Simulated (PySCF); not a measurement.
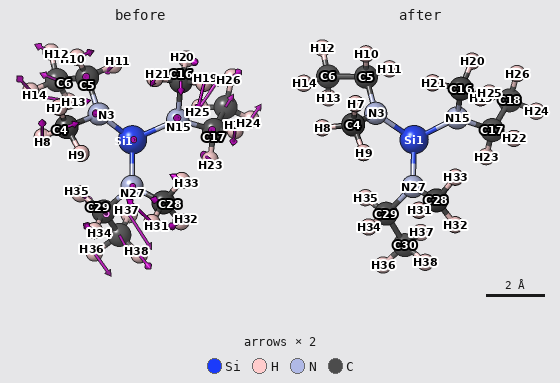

The structure of C₉H₂₅N₃Si before (left) and after (right) a relaxation, at one scale. The purple arrows give the displacements, 2 times their true length.

The picture is a ball-and-stick view, seen face on.

The start comes from GFN2-xTB. Its atoms were then displaced at random by about 0.03 Å.

These are results of PBE0-D3(BJ)/def2-SVP geometry optimisation, gas phase (PySCF 2.14.0, density-fitted response routines), not measurements. 

### Summarise the run.

Over 12 geometry steps the energy falls by 44.6 kcal/mol. An H atom moves most after the best rigid fit: 0.74 Å. By element the largest moves are H 0.74 Å, C 0.40 Å, N 0.25 Å, Si 0.16 Å. Among the contacts that change: N–Si 1.620 → 1.734 Å, C–H 1.019 → 1.101 Å, C–H 1.179 → 1.101 Å, C–H 1.035 → 1.109 Å. Bond angles that change, for instance: N–C–H 97.7° → 109.6°, C–N–C 106.6° → 116.6°, H–C–H 116.1° → 107.3°. The run took 7 min on 2 threads of AMD EPYC 9R45 96-Core Processor (shared host).
